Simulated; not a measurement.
# Al3GaIr: a trial structure relaxed, part 2 of 3

Where does this trial cell of Al3GaIr go when cell and atoms are let free?

DFT PBE, scalar-relativistic, plane waves, PAW.

### Step 3. Rough relaxation on the coarse mesh

The input, input.yaml:

```yaml
crystal:
  lattice:
    - [3.55421612, 0.0, 0.0]
    - [0.0, 3.55421612, 0.0]
    - [0.0, 0.0, 6.05907658]
  atoms:
    - { symbol: Al, position: [0.0, 0.0, 0.76537917] }
    - { symbol: Al, position: [0.0, 0.0, 0.23462083] }
    - { symbol: Al, position: [0.0, 0.0, 0.5] }
    - { symbol: Ga, position: [0.5, 0.5, 0.5] }
    - { symbol: Ir, position: [0.5, 0.5, 0.0] }
basis:
  ecutwfc: 420
kpoints:
  mp_grid: { grid: [6, 6, 4] }
hamiltonian:
  xc: pbe
scf:
  occupations: { method: gaussian, width: 0.1 }
  lower_state_search: "off"
output:
  forces: true
  stress: true
  eigenvalues: true
relax:
  adjacent_minimum: "off"
  f_tol: 0.04
  max_steps: 70
  cell: { stress_tol: 0.4 }
```

On the command line:

```sh
dft run input.yaml --threads 1 --pin off --max-ram 2560MiB --backend cpu --events-out ev --progress --plain --runs-dir out
```

What it wrote:

```text
Warning: RAYON_NUM_THREADS=1 ignored (pool sized by the plan → 1); use --threads N
Engine: dft, x86_64-unknown-linux-gnu
Pseudopotentials: kind: paw
Pseudopotential: Al, paw, valence charge 3, recommended cutoff 420 eV (normal), Al.paw
Pseudopotential: Ga, paw, valence charge 13, recommended cutoff 420 eV (normal), Ga.paw
Pseudopotential: Ir, paw, valence charge 17, recommended cutoff 420 eV (normal), Ir.paw
Functional definition: PBE
  parameter kappa = 0.804
  parameter beta = 0.06672455060314922
  exchange = pbe_x(kappa = kappa, mu = beta*pi^2/3)
  correlation = pbe_c(beta = beta)
Crystal: 5 atoms, lattice volume = 76.541 Å³
Basis set: ecut = 420 eV, 1497 PW (Γ), exchange–correlation on 48×48×90 points (8 copies of the dense FFT grid, shifted against one another)
Bands: 25, of which v1, the nominal top of the filled ones, is band 20 counted from 1 (19 counted from 0)
Symmetry: 16 space group operations
Space group: P4/mmm (ITA 123), of the structure as read, at distance tolerance 4.2e-5 Å
k-points: 30 of 144
Non-local potential: Al, projectors of the file, l = 0: 2, l = 1: 2, l = 2: 1
Non-local potential: Ga, projectors of the file, l = 0: 2, l = 1: 2, l = 2: 3, l = 3: 1
Non-local potential: Ir, projectors of the file, l = 0: 3, l = 1: 2, l = 2: 2, l = 3: 1
PAW form: soft (Blöchl's): semilocal exchange-correlation on the pseudo side does not see the compensation charge
PAW one-centre angular grid: Al, 110 points (default); XC on 64 Gauss nodes
PAW one-centre angular grid: Ga, 590 points (default); XC on 64 Gauss nodes
PAW one-centre angular grid: Ir, 590 points (default); XC on 64 Gauss nodes
Initial density: superposition of atomic densities (neutral atoms: chi_scale 0, normalization atom), corrected by the library's trained network
Initial wavefunctions: pseudopotential atomic-orbital guess
Functional: x = pbe(κ = 0.804, μ = 0.2195149727645171), c = pbe(β = 0.06672455060314922)
SCF iter   1: F=—  HF=-17313.859878 eV  |F-HF|=—  |Δ(HF+E_count)|=         —  Δρ=1.40e-2  dr2=2.00e-1  ethr=1.77e-3  ⟨swp⟩=7.0  Hψ=3798  notcnv=0
preconditioner: auto → Kerker (q_TF=auto, 2.438 Å⁻¹)  [metal: Δε(μ)=0.042 eV  Ē_g=10.064 eV  σ=0.100 eV  W_gap=0.23  n_scr=16 (ndim 8)  ℏωp=23.6 eV  f_vac=0.000  D(μ)=3.30/eV (n_scr^D=36)]
SCF iter   2: F=—  HF=-17313.844465 eV  |F-HF|=—  |Δ(HF+E_count)|=   1.54e-2  Δρ=6.90e-3  dr2=6.20e-2  ethr=5.12e-4  ⟨swp⟩=1.0  Hψ=991  notcnv=0  defer=2
SCF iter   3: F=—  HF=-17313.836777 eV  |F-HF|=—  |Δ(HF+E_count)|=   7.69e-3  Δρ=1.34e-3  dr2=3.37e-3  ethr=1.59e-4  ⟨swp⟩=1.0  Hψ=727  notcnv=0  defer=3
SCF iter   4: F=—  HF=-17313.836181 eV  |F-HF|=—  |Δ(HF+E_count)|=   5.96e-4  Δρ=3.86e-4  dr2=1.46e-4  ethr=8.65e-6  ⟨swp⟩=1.3  Hψ=784  notcnv=0  defer=3
SCF iter   5: F=—  HF=-17313.836168 eV  |F-HF|=—  |Δ(HF+E_count)|=   1.35e-5  Δρ=2.14e-4  dr2=2.31e-5  ethr=3.73e-7  ⟨swp⟩=2.0  Hψ=1161  notcnv=0  defer=3
SCF iter   6: F=—  HF=-17313.836135 eV  |F-HF|=—  |Δ(HF+E_count)|=   3.28e-5  Δρ=6.67e-5  dr2=2.52e-6  ethr=5.93e-8  ⟨swp⟩=2.0  Hψ=1156  notcnv=0  defer=3
SCF iter   7: F=—  HF=-17313.836134 eV  |F-HF|=—  |Δ(HF+E_count)|=   8.66e-7  Δρ=1.27e-5  dr2=1.05e-7  ethr=6.47e-9  ⟨swp⟩=2.0  Hψ=1137  notcnv=0  defer=3
SCF iter   8: F=-17313.836134 eV  HF=-17313.836134 eV  |F-HF|=2.89e-9  |Δ(HF+E_count)|=   2.21e-8  Δρ=2.42e-6  dr2=5.85e-9  ethr=2.56e-10  ⟨swp⟩=7.4  Hψ=3072  notcnv=0
SCF 1 converged in 8 iterations: F = -17313.836134 eV  dr2 = 5.85e-9
relax step   1: F+E_penalty+E_count = -17313.83613409 eV  Δ(F+E_penalty+E_count) = +0.000e0 eV  max|allowed force component| = 2.814e1 eV/Å  Δτ_max = 0.0000 Å  P = +53.948 GPa  Ω = 76.541 Å³  (8 SCF iters, dr2 threshold 1.00e-7 eV, accepted)
Crystal: 5 atoms, lattice volume = 78.072 Å³
Basis set: ecut = 420 eV, 1521 PW (Γ), exchange–correlation on 48×48×90 points (8 copies of the dense FFT grid, shifted against one another)
Initial density: handed on by an earlier stage of this run
Initial wavefunctions: those handed on with the density
SCF iter   1: F=—  HF=-17323.844127 eV  |F-HF|=—  |Δ(HF+E_count)|=         —  Δρ=2.63e-2  dr2=1.90e0  ethr=3.10e-3  ⟨swp⟩=7.0  Hψ=3673  notcnv=0
preconditioner: auto → Kerker (q_TF=auto, 2.430 Å⁻¹)  [metal: Δε(μ)=0.068 eV  Ē_g=10.192 eV  σ=0.100 eV  W_gap=0.35  n_scr=16 (ndim 8)  ℏωp=23.4 eV  f_vac=0.000  D(μ)=2.55/eV (n_scr^D=16)]
SCF iter   2: F=—  HF=-17323.686261 eV  |F-HF|=—  |Δ(HF+E_count)|=   1.58e-1  Δρ=1.37e-2  dr2=5.67e-1  ethr=3.10e-3  ⟨swp⟩=1.3  Hψ=1001  notcnv=0  defer=1
SCF iter   3: F=—  HF=-17323.622774 eV  |F-HF|=—  |Δ(HF+E_count)|=   6.35e-2  Δρ=3.43e-3  dr2=1.01e-2  ethr=1.45e-3  ⟨swp⟩=2.0  Hψ=866  notcnv=0  defer=10
SCF iter   4: F=—  HF=-17323.620863 eV  |F-HF|=—  |Δ(HF+E_count)|=   1.91e-3  Δρ=1.18e-3  dr2=3.69e-3  ethr=2.58e-5  ⟨swp⟩=2.0  Hψ=1109  notcnv=0  defer=21
SCF iter   5: F=—  HF=-17323.620497 eV  |F-HF|=—  |Δ(HF+E_count)|=   3.65e-4  Δρ=3.27e-4  dr2=1.39e-4  ethr=9.47e-6  ⟨swp⟩=2.0  Hψ=878  notcnv=0  defer=21
SCF iter   6: F=—  HF=-17323.620468 eV  |F-HF|=—  |Δ(HF+E_count)|=   2.92e-5  Δρ=1.79e-4  dr2=1.94e-5  ethr=3.56e-7  ⟨swp⟩=2.0  Hψ=1170  notcnv=0  defer=22
SCF iter   7: F=—  HF=-17323.620458 eV  |F-HF|=—  |Δ(HF+E_count)|=   9.55e-6  Δρ=5.19e-5  dr2=2.11e-6  ethr=4.98e-8  ⟨swp⟩=2.0  Hψ=904  notcnv=0  defer=22
SCF iter   8: F=-17323.620458 eV  HF=-17323.620458 eV  |F-HF|=8.04e-8  |Δ(HF+E_count)|=   4.86e-7  Δρ=1.01e-5  dr2=1.24e-7  ethr=1.28e-9  ⟨swp⟩=7.7  Hψ=3408  notcnv=0
SCF 2 converged in 8 iterations: F = -17323.620458 eV  dr2 = 1.24e-7
relax step   2: F+E_penalty+E_count = -17323.62045789 eV  Δ(F+E_penalty+E_count) = -9.784e0 eV  max|allowed force component| = 1.288e1 eV/Å  Δτ_max = 0.1949 Å  P = +30.856 GPa  Ω = 78.072 Å³  energy of the carried Pulay correction = -6.836e-4 eV  (8 SCF iters, dr2 threshold 5.00e-7 eV, accepted)
Crystal: 5 atoms, lattice volume = 80.884 Å³
Basis set: ecut = 420 eV, 1577 PW (Γ), exchange–correlation on 48×48×90 points (8 copies of the dense FFT grid, shifted against one another)
SCF iter   1: F=—  HF=-17327.789211 eV  |F-HF|=—  |Δ(HF+E_count)|=         —  Δρ=2.04e-2  dr2=1.36e0  ethr=3.10e-3  ⟨swp⟩=7.5  Hψ=3685  notcnv=0
preconditioner: auto → Kerker (q_TF=auto, 2.416 Å⁻¹)  [metal: Δε(μ)=0.073 eV  Ē_g=10.176 eV  σ=0.100 eV  W_gap=0.39  n_scr=16 (ndim 8)  ℏωp=23.0 eV  f_vac=0.000  D(μ)=2.03/eV (n_scr^D=16)]
SCF iter   2: F=—  HF=-17327.671028 eV  |F-HF|=—  |Δ(HF+E_count)|=   1.18e-1  Δρ=1.05e-2  dr2=4.66e-1  ethr=3.10e-3  ⟨swp⟩=1.2  Hψ=996  notcnv=0  defer=1
SCF iter   3: F=—  HF=-17327.610452 eV  |F-HF|=—  |Δ(HF+E_count)|=   6.06e-2  Δρ=2.65e-3  dr2=2.38e-2  ethr=1.19e-3  ⟨swp⟩=2.1  Hψ=929  notcnv=0  defer=12
SCF iter   4: F=—  HF=-17327.608787 eV  |F-HF|=—  |Δ(HF+E_count)|=   1.66e-3  Δρ=2.39e-3  dr2=2.75e-3  ethr=6.10e-5  ⟨swp⟩=2.0  Hψ=1317  notcnv=0  defer=19
SCF iter   5: F=—  HF=-17327.605071 eV  |F-HF|=—  |Δ(HF+E_count)|=   3.72e-3  Δρ=6.31e-4  dr2=2.95e-4  ethr=7.06e-6  ⟨swp⟩=2.3  Hψ=1258  notcnv=0  defer=19
SCF iter   6: F=—  HF=-17327.604953 eV  |F-HF|=—  |Δ(HF+E_count)|=   1.18e-4  Δρ=1.83e-4  dr2=8.71e-5  ethr=7.57e-7  ⟨swp⟩=2.2  Hψ=1161  notcnv=0  defer=21
SCF iter   7: F=—  HF=-17327.604941 eV  |F-HF|=—  |Δ(HF+E_count)|=   1.22e-5  Δρ=4.70e-5  dr2=2.28e-6  ethr=2.23e-7  ⟨swp⟩=1.7  Hψ=910  notcnv=0  defer=21
SCF iter   8: F=—  HF=-17327.604940 eV  |F-HF|=—  |Δ(HF+E_count)|=   6.95e-7  Δρ=1.68e-5  dr2=5.88e-7  ethr=1.28e-9  ⟨swp⟩=9.1  Hψ=4062  notcnv=0
SCF iter   9: F=-17327.604940 eV  HF=-17327.604940 eV  |F-HF|=5.94e-8  |Δ(HF+E_count)|=   1.18e-7  Δρ=5.39e-6  dr2=5.08e-8  ethr=1.28e-9  ⟨swp⟩=4.0  Hψ=2408  notcnv=0
SCF 3 converged in 9 iterations: F = -17327.604940 eV  dr2 = 5.08e-8
relax step   3: F+E_penalty+E_count = -17327.60493988 eV  Δ(F+E_penalty+E_count) = -3.984e0 eV  max|allowed force component| = 4.984e0 eV/Å  Δτ_max = 0.1185 Å  P = +16.538 GPa  Ω = 80.884 Å³  energy of the carried Pulay correction = -1.905e-3 eV  (9 SCF iters, dr2 threshold 5.00e-7 eV, accepted)
[... from here on, the SCF cycles and remarks between the steps are left out ...]
relax step   4: F+E_penalty+E_count = -17329.13088134 eV  Δ(F+E_penalty+E_count) = -1.526e0 eV  max|allowed force component| = 1.525e0 eV/Å  Δτ_max = 0.0619 Å  P = +9.904 GPa  Ω = 83.019 Å³  energy of the carried Pulay correction = -2.803e-3 eV  (8 SCF iters, dr2 threshold 5.00e-7 eV, accepted)
relax step   5: F+E_penalty+E_count = -17329.81191150 eV  Δ(F+E_penalty+E_count) = -6.810e-1 eV  max|allowed force component| = 5.233e-1 eV/Å  Δτ_max = 0.0205 Å  P = +5.186 GPa  Ω = 85.227 Å³  energy of the carried Pulay correction = -3.708e-3 eV  (6 SCF iters, dr2 threshold 5.00e-7 eV, accepted)
relax step   6: F+E_penalty+E_count = -17330.12900755 eV  Δ(F+E_penalty+E_count) = -3.171e-1 eV  max|allowed force component| = 3.351e-1 eV/Å  Δτ_max = 0.0009 Å  P = +1.467 GPa  Ω = 87.202 Å³  energy of the carried Pulay correction = -4.496e-3 eV  (7 SCF iters, dr2 threshold 5.00e-7 eV, accepted)
relax step   7: F+E_penalty+E_count = -17330.18214052 eV  Δ(F+E_penalty+E_count) = -5.313e-2 eV  max|allowed force component| = 3.321e-2 eV/Å  Δτ_max = 0.0083 Å  P = +1.343 GPa  Ω = 86.992 Å³  energy of the carried Pulay correction = -4.413e-3 eV  (7 SCF iters, dr2 threshold 5.00e-7 eV, accepted)
relax step   8: F+E_penalty+E_count = -17330.18502836 eV  Δ(F+E_penalty+E_count) = -2.888e-3 eV  max|allowed force component| = 1.073e-1 eV/Å  Δτ_max = 0.0011 Å  P = -0.639 GPa  Ω = 88.515 Å³  energy of the carried Pulay correction = -5.010e-3 eV  (7 SCF iters, dr2 threshold 5.00e-7 eV, accepted)
relax step   9: F+E_penalty+E_count = -17330.18652094 eV  Δ(F+E_penalty+E_count) = -1.493e-3 eV  max|allowed force component| = 2.098e-2 eV/Å  Δτ_max = 0.0049 Å  P = +0.008 GPa  Ω = 88.120 Å³  energy of the carried Pulay correction = -4.856e-3 eV  (6 SCF iters, dr2 threshold 5.00e-7 eV, accepted)
relax step  10: F+E_penalty+E_count = -17330.33605013 eV  Δ(F+E_penalty+E_count) = -1.495e-1 eV  max|allowed force component| = 2.038e-2 eV/Å  Δτ_max = 0.0000 Å  P = +2.006 GPa  Ω = 88.120 Å³  stress off target by 5.45e0 GPa  SCF on the basis re-selected at this cell (its energy is not comparable with the rows above)  (8 SCF iters)
relax step  11: F+E_penalty+E_count = -17330.37847245 eV  Δ(F+E_penalty+E_count) = -4.242e-2 eV  max|allowed force component| = 4.471e-3 eV/Å  Δτ_max = 0.0021 Å  P = +0.512 GPa  Ω = 89.630 Å³  energy of the carried Pulay correction = -5.309e-4 eV  (7 SCF iters, dr2 threshold 5.00e-7 eV, accepted)
relax step  12: F+E_penalty+E_count = -17330.38221454 eV  Δ(F+E_penalty+E_count) = -3.742e-3 eV  max|allowed force component| = 1.258e-2 eV/Å  Δτ_max = 0.0030 Å  P = -0.459 GPa  Ω = 90.850 Å³  energy of the carried Pulay correction = -1.019e-3 eV  (6 SCF iters, dr2 threshold 5.00e-7 eV, accepted)
relax step  13: F+E_penalty+E_count = -17330.38603104 eV  Δ(F+E_penalty+E_count) = -3.816e-3 eV  max|allowed force component| = 4.200e-3 eV/Å  Δτ_max = 0.0011 Å  P = -0.030 GPa  Ω = 90.308 Å³  energy of the carried Pulay correction = -7.939e-4 eV  (6 SCF iters, dr2 threshold 5.00e-7 eV, accepted)
iter 1 solved again at ethr=5.37e-8 eV; its pass at ethr=3.10e-3 eV (dr2=2.09e-5 eV) is discarded
SCF iter   1: F=—  HF=-17330.386147 eV  |F-HF|=—  |Δ(HF+E_count)|=         —  Δρ=3.51e-4  dr2=2.62e-6  ethr=5.37e-8  ⟨swp⟩=3.1  Hψ=5582  notcnv=0
preconditioner: auto → Kerker (q_TF=auto, 2.372 Å⁻¹)  [metal: Δε(μ)=0.058 eV  Ē_g=9.979 eV  σ=0.100 eV  W_gap=0.30  n_scr=16 (ndim 8)  ℏωp=21.8 eV  f_vac=0.000  D(μ)=3.53/eV (n_scr^D=30)]
SCF iter   2: F=—  HF=-17330.386744 eV  |F-HF|=—  |Δ(HF+E_count)|=   5.97e-4  Δρ=1.78e-4  dr2=7.45e-7  ethr=6.72e-9  ⟨swp⟩=2.0  Hψ=1192  notcnv=0
SCF iter   3: F=—  HF=-17330.386919 eV  |F-HF|=—  |Δ(HF+E_count)|=   1.75e-4  Δρ=2.11e-5  dr2=2.29e-8  ethr=1.91e-9  ⟨swp⟩=2.0  Hψ=1129  notcnv=0
iter 4 did not close the SCF: its close was put off for the readings that it lacked (scf_convergence_deferred on its scf_iter line)
SCF iter   4: F=-17330.386921 eV  HF=-17330.386921 eV  |F-HF|=1.09e-9  |Δ(HF+E_count)|=   2.23e-6  Δρ=1.77e-6  dr2=2.71e-9  ethr=5.86e-11  ⟨swp⟩=2.0  Hψ=1185  notcnv=0
iter 5 did not close the SCF: its close was put off for the readings that it lacked (scf_convergence_deferred on its scf_iter line)
SCF iter   5: F=-17330.386921 eV  HF=-17330.386921 eV  |F-HF|=1.06e-10  |Δ(HF+E_count)|=  2.18e-10  Δρ=6.00e-7  dr2=5.75e-10  ethr=6.95e-12  ⟨swp⟩=2.0  Hψ=918  notcnv=0
SCF iter   6: F=-17330.386921 eV  HF=-17330.386921 eV  |F-HF|=3.64e-12  |Δ(HF+E_count)|=  4.84e-10  Δρ=1.84e-7  dr2=5.36e-11  ethr=1.47e-12  ⟨swp⟩=2.0  Hψ=2345  notcnv=0
SCF 14 converged in 6 iterations: F = -17330.386921 eV  dr2 = 5.36e-11
relax step  14: F+E_penalty+E_count = -17330.38692090 eV  Δ(F+E_penalty+E_count) = -8.899e-4 eV  max|allowed force component| = 4.016e-3 eV/Å  Δτ_max = 0.0000 Å  P = -0.033 GPa  Ω = 90.308 Å³  stress off target by 6.00e-2 GPa  SCF on the basis re-selected at this cell (its energy is not comparable with the rows above)  (6 SCF iters)
basis re-selected at this cell: Δ(F+E_penalty+E_count) = -8.899e-4 eV, ΔP = -0.003 GPa vs the last step (what re-selecting the basis moved, of the pressure what is left beyond the Pulay correction that the steps carried, after the strain that the cell walked since its last selection, with what the two solves' SCF thresholds leave and, on support functions, any second-order correction that the steps lacked; it is no measure of the basis error at this ecutwfc). This SCF's stress stands 6.00e-2 GPa from its target on what of the cell is left free (relax.cell.stress_tol is 4.00e-1 GPa) and its largest allowed force component is 4.02e-3 eV/Å (relax.f_tol is 4.00e-2 eV/Å): within both
SCF converged after 6 iterations
Free energy (F): -17330.386921 eV
Harris-Foulkes:  -17330.386921 eV  (|F-HF|=3.64e-12)
Internal energy: -17330.369281 eV  (E = F + TS)
E sigma→0 (E₀):  -17330.378101 eV
Entropy (-TS):   -0.017640 eV (-3.528 meV/atom)
Fermi energy:    9.657315 eV
--- Per-component energies (eV) ---
  E_band       = -323.344230
  E_kinetic    = 806.121057
  E_local      = -4462.277955  (includes V_loc(G=0)·N_el)
  E_nonlocal   = 525.379257
  E_hartree    = 1947.892491
  E_xc         = -456.166572
  E_vxc        = -444.367325  (∫ρ·V_xc dr)
  E_paw        = -12608.520254  (= ΣΔE_a)
  E_vpaw       = -643.984348  (= ΣTr[D̂ρ^β])
  E_aug_tail   = -0.000063  (compensation charges beyond the density's cutoff)
  E_ewald      = -3082.797243
  E_smearing   = -0.017640  (= −TS)
  E_closure    = 0.000000  (closes the sum)
  Σ components = -17330.386921   (vs F -17330.386921, Δ=0.00e0)
--- Forces (eV/Å), atoms counted from 1 ---
  atom   1  Al     0.00000000     0.00000000    -0.00401562
  atom   2  Al     0.00000000     0.00000000     0.00401562
  atom   3  Al     0.00000000     0.00000000     0.00000000
  atom   4  Ga     0.00000000     0.00000000     0.00000000
  atom   5  Ir    -0.00000000     0.00000000     0.00000000
  max |Σ_I F_I| component: 1.73e-18 eV/Å
--- Stress (GPa, compression-positive) ---
       -0.059984       0.000000      -0.000000
        0.000000      -0.059984      -0.000000
       -0.000000      -0.000000       0.020919
  P = ⅓ Tr σ = -0.0330 GPa (-0.330 kbar)
--- Band table (eV; the first three rows and the last of 30) ---
  k-point 0: bands = ["-81.8387", "-38.8039", "-38.8039", "-38.5936", "-5.4308", "-5.4186", "-5.4060", "-5.3019", "-5.3019", "-0.8891", "0.9122", "3.3630", "6.1272", "6.7715", "7.8706", "7.8706", "8.1897", "9.2545", "10.6848", "10.7474", "10.7474", "13.4644", "13.4644", "14.1032", "14.6678"]
  k-point 1: bands = ["-81.8387", "-38.8038", "-38.8038", "-38.5936", "-5.4308", "-5.4186", "-5.4060", "-5.3019", "-5.3019", "-0.8111", "0.6423", "3.9111", "6.1274", "6.3198", "7.8641", "7.8641", "8.1897", "8.6534", "10.8089", "10.8089", "11.7086", "13.2616", "13.2616", "14.0428", "14.6957"]
  k-point 2: bands = ["-81.8387", "-38.8038", "-38.8038", "-38.5936", "-5.4307", "-5.4186", "-5.4060", "-5.3019", "-5.3019", "-0.7115", "0.3908", "4.8358", "5.4105", "6.1277", "7.8577", "7.8577", "8.1897", "8.3879", "10.8758", "10.8758", "12.4804", "13.0763", "13.0763", "13.9882", "14.9120"]
  k-point 29: bands = ["-81.8372", "-38.8361", "-38.8361", "-38.5875", "-5.5346", "-5.3375", "-5.3375", "-5.3193", "-5.2463", "3.2646", "5.1153", "5.4536", "5.4536", "6.1289", "6.6174", "6.6174", "7.7561", "7.7654", "7.7654", "8.7791", "9.3839", "10.4013", "11.6542", "13.1720", "13.1720"]
--- Relaxed structure (12 steps of the walk, 12 accepted, 2 SCFs on fresh bases) ---
  F+E_penalty+E_count = -17330.38692090 eV   max|allowed force component| = 4.016e-3 eV/Å   (the final SCF, on the basis selected at the relaxed cell)
  cell:  # Å, volume = 90.3080 Å³
    - [3.3876851413182205, 4.8366077852470855e-34, 0.0]
    - [-8.061012975411809e-34, 3.3876851413182205, 0.0]
    - [0.0, 0.0, 7.869014177139104]
  atoms:
    - { symbol: Al, position: [-3.0332127890583543e-35, 2.1942108914568152e-35, 0.833868278992109] }
    - { symbol: Al, position: [-3.250173229308516e-35, 3.249114885697539e-36, 0.1661317210078914] }
    - { symbol: Al, position: [3.359182621239084e-35, -2.192623376040351e-35, 0.5000000000000001] }
    - { symbol: Ga, position: [0.5, 0.5, 0.5000000000000001] }
    - { symbol: Ir, position: [0.5, 0.5, -9.161652027058195e-19] }
```

Run time: 30 s. Hardware: 1 thread of Intel Xeon 6975P-C (Granite Rapids), shared host; peak memory 0.43 GiB.

Step by step:

| step | E - E(step 1) (eV/cell) | largest force component (eV/Å) | pressure (GPa) | volume (Å³) |
| --- | --- | --- | --- | --- |
| 1 | 0.0000 | 28.1375 | 53.95 | 76.54 |
| 2 | -9.7843 | 12.8771 | 30.86 | 78.07 |
| 3 | -13.7688 | 4.9838 | 16.54 | 80.88 |
| 4 | -15.2947 | 1.5247 | 9.90 | 83.02 |
| 5 | -15.9758 | 0.5233 | 5.19 | 85.23 |
| 6 | -16.2929 | 0.3351 | 1.47 | 87.20 |
| 7 | -16.3460 | 0.0332 | 1.34 | 86.99 |
| 8 | -16.3489 | 0.1073 | -0.64 | 88.51 |
| 9 | -16.3504 | 0.0210 | 0.01 | 88.12 |
| 10 | -16.4999 | 0.0204 | 2.01 | 88.12 |
| 11 | -16.5423 | 0.0045 | 0.51 | 89.63 |
| 12 | -16.5461 | 0.0126 | -0.46 | 90.85 |
| 13 | -16.5499 | 0.0042 | -0.03 | 90.31 |
| 14 | -16.5508 | 0.0040 | -0.03 | 90.31 |

Step 1 is the start. Steps 10, 14 each repeat the geometry before them on a plane-wave basis chosen anew, so the energy can jump there without any move.

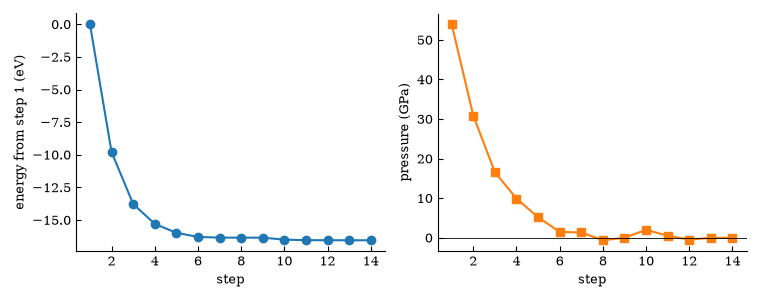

Energy and pressure along the relaxation.

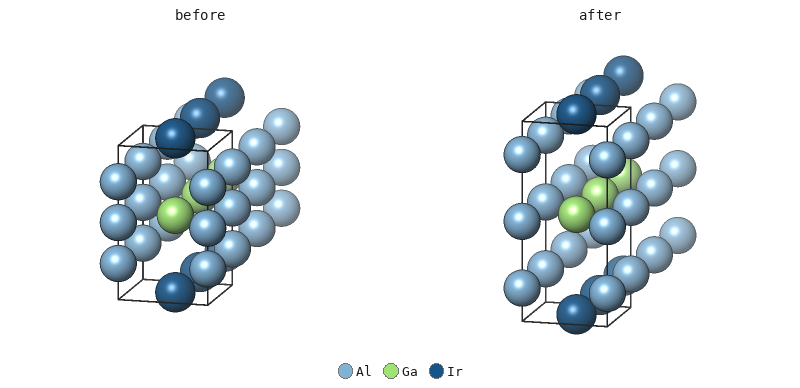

Before and after, at one scale.

|  | before | after | change |
| --- | --- | --- | --- |
| a (Å) | 3.554 | 3.388 | -4.7 % |
| b (Å) | 3.554 | 3.388 | -4.7 % |
| c (Å) | 6.059 | 7.869 | +29.9 % |
| volume (Å³/atom) | 15.31 | 18.06 | +18.0 % |
| shortest distance (Å) | 1.608 | 2.395 | +49.0 % |
| space group (0.01 Å) | P4/mmm | P4/mmm | same |

Forces and stress were held to the start's 16 operations: a distortion of lower symmetry was not tested.

### Step 4. Spin check on a coarse mesh

The input, input.yaml:

```yaml
crystal:
  lattice:
    - [3.3876851413, 0.0, 0.0]
    - [0.0, 3.3876851413, 0.0]
    - [0.0, 0.0, 7.8690141771]
  atoms:
    - { symbol: Al, position: [0.0, 0.0, 0.833868279] }
    - { symbol: Al, position: [0.0, 0.0, 0.166131721] }
    - { symbol: Al, position: [0.0, 0.0, 0.5] }
    - { symbol: Ga, position: [0.5, 0.5, 0.5] }
    - { symbol: Ir, position: [0.5, 0.5, 0.0], spin: 1.0 }
basis:
  ecutwfc: 420
kpoints:
  mp_grid: { grid: [6, 6, 2] }
hamiltonian:
  xc: pbe
scf:
  occupations: { method: gaussian, width: 0.1 }
  lower_state_search: "off"
output:
  forces: true
  stress: true
  eigenvalues: true
  populations: true
magnetization:
  spin_polarized: true
```

On the command line:

```sh
dft run input.yaml --threads 1 --pin off --max-ram 2560MiB --backend cpu --events-out ev --progress --plain --runs-dir out
```

What it wrote, cut to the lines that bear on the results:

```text
[...]
SCF converged after 17 iterations
Magnetization: 0.0000 μB (19.5000 up, 19.5000 down)
Absolute magnetization: 0.0000 μB (∫|ρ↑−ρ↓|, with the PAW one-centre terms)
Spin contamination: 0.0000 ħ² per cell (⟨S²⟩ above its minimum at these occupations)
[...]
        0.000000       0.660939       0.000000
        0.000000       0.000000      -1.534397
  P = ⅓ Tr σ = -0.0708 GPa (-0.708 kbar)
--- Band table (eV; the first three rows and the last of 40) ---
[... band rows left out ...]
[...]
--- Löwdin populations: 5 sites ---
  site symbol       q [e]    m [muB]
     0     Al      2.9233     0.0000
     1     Al      2.9233     0.0000
     2     Al      2.9961     0.0000
     3     Ga     13.1261     0.0000
     4     Ir     16.8000     0.0000
  spilling = 0.005929 (of n_electrons = 39.000000)
```

It took 4.5 s on 1 thread of Intel Xeon 6975P-C (Granite Rapids), shared host; peak memory 0.43 GiB.

By site:

| atom | Löwdin electrons |
| --- | --- |
| Al1 | 2.92 |
| Al2 | 2.92 |
| Al3 | 3.00 |
| Ga4 | 13.13 |
| Ir5 | 16.80 |

The Löwdin counts miss 0.23 of the 39 electrons, which the atomic orbitals do not span, so they are no charges.

The same cell is solved with trial moments on Ir. The largest site moment that stays is 0.00 μB and the cell's total 0.00 μB. The workflow keeps spin only above 0.25 μB on a site, so the next run goes without spin.

(Part 2 of 3 ends here.)
